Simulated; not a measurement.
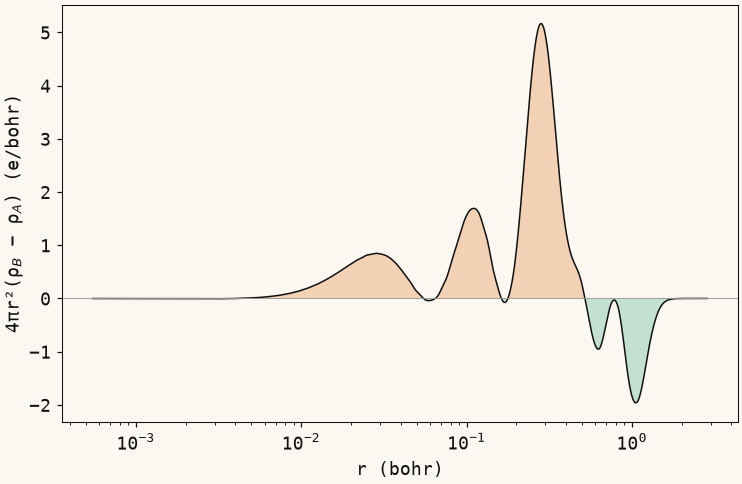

U⁶⁹⁺ (Z = 92, 23 electrons) was computed in two configurations: [Ar] 3d4 4p1; [Ar] 3d4 7p1. Level of theory: scalar-relativistic Kohn-Sham, PBE, spin-unpolarised, spherical densities, point nucleus. Computed with the in-house radial solver.

The plot shows the radial density of run B less that of run A; on the logarithmic r axis, areas aren't charges.

Q: Which run is A and which is B? Where does the charge move?

Answer: A is [Ar] 3d4 7p1; B is [Ar] 3d4 4p1. B holds 0.87 electrons more than A where the difference is positive (most at r = 0.28 bohr) and 0.87 electrons fewer where it is negative (most at r = 1.1 bohr), with no net change. The energy of B less that of A is −3366 eV.

Timing: two timed runs behind this needed 0.09 s of wall time each, on one thread (processor not recorded).
